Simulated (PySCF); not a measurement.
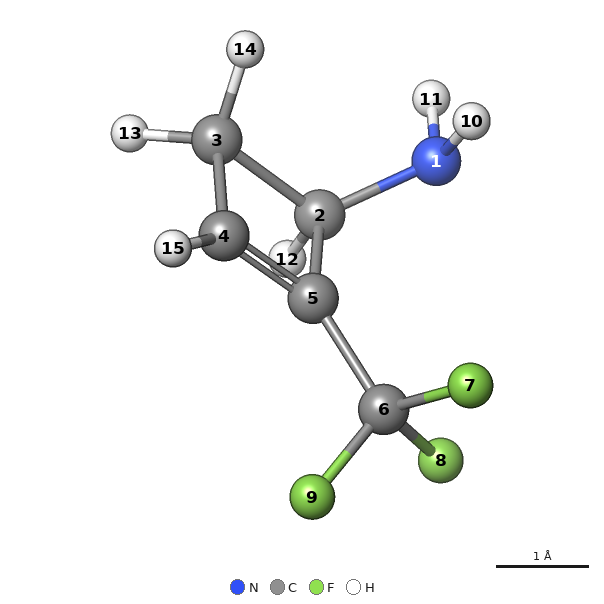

Atoms carry their numbers in the input. Geometry: an image of a reaction path computed with GFN2-xTB, not a minimum.

How are the neighbours of atom 1 arranged?

Answer. N1 has 3 neighbours (C2 at 1.43, H10 at 1.01, H11 at 1.01 Å); the arrangement is trigonal pyramidal.

What is the geometry at C6?

Answer. C6 has 4 neighbours (C5 at 1.49, F7 at 1.35, F8 at 1.34, F9 at 1.35 Å); the arrangement is tetrahedral.

Which bond is the longest?

Answer. C2–C3, 1.575 Å.

What is the dihedral angle C2–C5–C6–F8?

Answer. 18° in size, that is syn (eclipsed).

Run time: the PBE0/pcSseg-1 NMR shielding run behind this (15 atoms in its input) took 17 s of wall time on one thread of Intel Xeon 6975P-C, with a peak memory of 0.84 GiB. The host was shared, so the time is rough.
